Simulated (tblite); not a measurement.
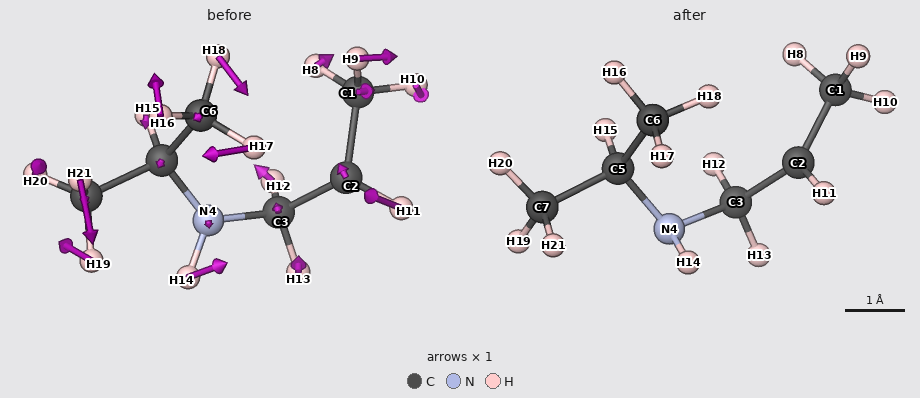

The structure of C6H14N (multiplicity 2) before (left) and after (right) a relaxation, at one scale. The purple arrows give the displacements, at their true length.

Style: ball-and-stick. Shown at a tilt.

The calculation used GFN2-xTB geometry optimisation, gas phase in tblite 0.8.0. 

> What changed between the two?

H11 moves most after the best rigid fit: 1.26 Å. Largest moves by element: H 1.26 Å, C 0.45 Å, N 0.15 Å. Near-neighbour distances that change, for instance: C3–N4 1.391 → 1.462 Å, N4–C5 1.382 → 1.453 Å, C2–H11 1.118 → 1.079 Å, C3–H12 1.131 → 1.094 Å. Among the angles between lasting bonds that change: C1–C2–H11 108.6° → 118.6°, C3–N4–C5 125.9° → 116.0°, N4–C5–H15 115.6° → 106.5°. Groups turn about C5–C7 by about 60°, C5–C6 by about 55°. The energy falls by 141.9 kJ/mol in 147 geometry steps.

Timing: the GFN2-xTB geometry optimisation behind this (21 atoms in its input) took 0.75 s of wall time on one thread of Arm Neoverse V2, with a peak memory of 0.18 GiB. The host was shared with other jobs.
